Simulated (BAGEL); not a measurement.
**HF/3-21G (density fitting with qzvpp-jkfit) run of BSiH5F− (SMILES [BH3-][SiH2]F)**

Aim: the vertical singlet–triplet gap of BSiH5F− at HF/3-21G (density fitting with qzvpp-jkfit), from 2 runs. 

The results are computed with BAGEL 1.2.2.

4 further runs of the same task are left out: 3 that didn't finish, 1 set aside as unsound or not needed.

**1. The system as given**

The species is BSiH5F− (8 atoms), meant as a singlet with charge -1. As SMILES, `[BH3-][SiH2]F`. The shape is that of a GFN2-xTB optimisation.

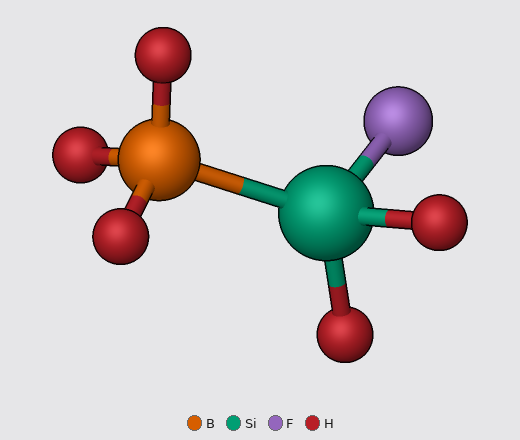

The structure, seen from a chosen angle (boron orange, silicon teal, fluorine purple, hydrogen red).

**2. The energy at HF/3-21G (density fitting with qzvpp-jkfit)**

Contents of job.json:

```json
{ "bagel" : [

{
  "title" : "molecule",
  "basis" : "3-21g",
  "df_basis" : "qzvpp-jkfit",
  "angstrom" : "true",
  "geometry" : [
    { "atom" : "B", "xyz" : [      -0.740770,       0.722610,      -0.406720 ] },
    { "atom" : "Si", "xyz" : [       0.517920,      -0.591180,       0.319790 ] },
    { "atom" : "F", "xyz" : [       2.138100,      -0.167390,       0.389040 ] },
    { "atom" : "H", "xyz" : [      -1.878770,       0.258760,      -0.374290 ] },
    { "atom" : "H", "xyz" : [      -0.486140,       1.000820,      -1.571800 ] },
    { "atom" : "H", "xyz" : [      -0.743710,       1.760960,       0.242560 ] },
    { "atom" : "H", "xyz" : [       0.441300,      -1.066560,       1.738920 ] },
    { "atom" : "H", "xyz" : [       0.752070,      -1.918020,      -0.337500 ] }
  ]
},

{
  "title" : "hf",
  "charge" : -1
},

{
  "title" : "print",
  "file" : "orbitals.molden",
  "orbitals" : "true"
}

]}
```

Run with:

```
$ BAGEL_NUM_THREADS=1 BAGEL job.json > job.out
```

What it wrote:

```text
* using 1 threads per process

  ===============================================================
  ===============================================================

  *** Geometry ***

  { "atom" : "B", "xyz" : [     -1.399852,      1.365535,     -0.768589 ] },
  { "atom" : "Si", "xyz" : [      0.978727,     -1.117168,      0.604316 ] },
  { "atom" : "F", "xyz" : [      4.040423,     -0.316321,      0.735179 ] },
  { "atom" : "H", "xyz" : [     -3.550361,      0.488986,     -0.707306 ] },
  { "atom" : "H", "xyz" : [     -0.918671,      1.891276,     -2.970272 ] },
  { "atom" : "H", "xyz" : [     -1.405408,      3.327732,      0.458372 ] },
  { "atom" : "H", "xyz" : [      0.833936,     -2.015506,      3.286083 ] },
  { "atom" : "H", "xyz" : [      1.421206,     -3.624533,     -0.637783 ] },

  Number of auxiliary basis functions:      370

  Since a DF basis is specified, we compute 2- and 3-index integrals:
    o Being stored without compression. Storage requirement is 0.005 GB

  Number of basis functions:       41
  Number of electrons      :       33

    * METHOD: MOLECULE                             0.15

  *** RHF ***

  === Nuclear Repulsion ===
   102.6696316984

      * DIIS with orbital gradients will be used.

  === RHF iteration (3-21g) ===
      0       -413.68024653          0.02667475           0.02
      1       -413.76487100          0.01379894           0.02
      2       -413.78857451          0.00153457           0.02
      3       -413.78916352          0.00038386           0.02
      4       -413.78920121          0.00006186           0.02
      5       -413.78920291          0.00001253           0.02
      6       -413.78920299          0.00000281           0.02
      7       -413.78920299          0.00000042           0.02
      8       -413.78920299          0.00000015           0.02
      9       -413.78920299          0.00000005           0.02
     10       -413.78920299          0.00000001           0.02
     11       -413.78920299          0.00000000           0.02
    * SCF iteration converged.

    * Permanent dipole moment:
           (   -0.883388,     0.876174,    -0.491348) a.u.

    * METHOD: HF                                   0.36

    * METHOD: PRINT                                0.01

  ===============================================================
```

Wall time 0.68 s (1 thread of Arm Neoverse N1, shared host); peak memory 0.082 GiB.

**3. The triplet at the same level**

Contents of input.json:

```json
{ "bagel" : [

{
  "title" : "molecule",
  "basis" : "3-21g",
  "df_basis" : "qzvpp-jkfit",
  "angstrom" : true,
  "geometry" : [
    { "atom" : "B", "xyz" : [      -0.740770,       0.722610,      -0.406720 ] },
    { "atom" : "Si", "xyz" : [       0.517920,      -0.591180,       0.319790 ] },
    { "atom" : "F", "xyz" : [       2.138100,      -0.167390,       0.389040 ] },
    { "atom" : "H", "xyz" : [      -1.878770,       0.258760,      -0.374290 ] },
    { "atom" : "H", "xyz" : [      -0.486140,       1.000820,      -1.571800 ] },
    { "atom" : "H", "xyz" : [      -0.743710,       1.760960,       0.242560 ] },
    { "atom" : "H", "xyz" : [       0.441300,      -1.066560,       1.738920 ] },
    { "atom" : "H", "xyz" : [       0.752070,      -1.918020,      -0.337500 ] }
  ]
},

{ "title" : "uhf", "charge" : -1, "nopen" : 2 },

{ "title" : "print", "file" : "orbitals.molden", "orbitals" : true }

]}
```

Run with:

```
$ BAGEL_NUM_THREADS=1 BAGEL input.json > input.out
```

What it wrote:

```text
* using 1 threads per process

  ===============================================================
  ===============================================================

  *** Geometry ***

  { "atom" : "B", "xyz" : [     -1.399852,      1.365535,     -0.768589 ] },
  { "atom" : "Si", "xyz" : [      0.978727,     -1.117168,      0.604316 ] },
  { "atom" : "F", "xyz" : [      4.040423,     -0.316321,      0.735179 ] },
  { "atom" : "H", "xyz" : [     -3.550361,      0.488986,     -0.707306 ] },
  { "atom" : "H", "xyz" : [     -0.918671,      1.891276,     -2.970272 ] },
  { "atom" : "H", "xyz" : [     -1.405408,      3.327732,      0.458372 ] },
  { "atom" : "H", "xyz" : [      0.833936,     -2.015506,      3.286083 ] },
  { "atom" : "H", "xyz" : [      1.421206,     -3.624533,     -0.637783 ] },

  Number of auxiliary basis functions:      370

  Since a DF basis is specified, we compute 2- and 3-index integrals:
    o Being stored without compression. Storage requirement is 0.005 GB

  Number of basis functions:       41
  Number of electrons      :       33

    * METHOD: MOLECULE                             0.15

  *** Open-shell HF ***

  === Nuclear Repulsion ===
   102.6696316984

      * DIIS with orbital gradients will be used.

  === UHF iteration (3-21g) ===
      0       -413.41602537          0.05113480           0.04
      1       -413.49844270          0.03347329           0.04
      2       -413.52469803          0.02060399           0.04
      3       -413.53949489          0.00179186           0.04
      4       -413.54034509          0.00074472           0.04
      5       -413.54057036          0.00033345           0.04
      6       -413.54063944          0.00016920           0.04
      7       -413.54065592          0.00010450           0.04
      8       -413.54066214          0.00005085           0.04
      9       -413.54066277          0.00002820           0.04
     10       -413.54066312          0.00001658           0.04
     11       -413.54066341          0.00000718           0.04
     12       -413.54066347          0.00000404           0.04
     13       -413.54066349          0.00000234           0.04
     14       -413.54066350          0.00000146           0.04
     15       -413.54066350          0.00000099           0.04
     16       -413.54066350          0.00000064           0.04
     17       -413.54066350          0.00000041           0.04
     18       -413.54066350          0.00000025           0.04
     19       -413.54066350          0.00000015           0.04
     20       -413.54066350          0.00000009           0.04
     21       -413.54066350          0.00000005           0.04
     22       -413.54066350          0.00000004           0.04
     23       -413.54066350          0.00000002           0.04
     24       -413.54066350          0.00000001           0.04
     25       -413.54066350          0.00000001           0.04
    * SCF iteration converged.

    * S^2 (UHF) is 2.0056

    * Permanent dipole moment:
           (   -0.286032,    -0.065904,    -0.016160) a.u.

    * METHOD: UHF                                  1.22

    * METHOD: PRINT                                0.01

  ===============================================================
```

Run time: 1.6 s. Hardware: 1 thread of Arm Neoverse N1, shared host; peak memory 0.082 GiB.

**4. Summary of results**

Level: HF/3-21G (density fitting with qzvpp-jkfit).

```
                                                      quantity          value
                                         singlet: total energy  -413.78920 Eh
                                          singlet: HOMO energy       -5.03 eV
                                          singlet: LUMO energy        9.46 eV
singlet: HOMO–LUMO gap (to an unbound level, set by the basis)       14.49 eV
                                         triplet: total energy  -413.54066 Eh
                                                 triplet: ⟨S²⟩          2.006
              vertical energy of the triplet above the singlet       6.763 eV
```

**Reading.** At this shape the triplet lies 6.76 eV (653 kJ/mol) above the singlet. For an anion a state so high probably lies above electron detachment.
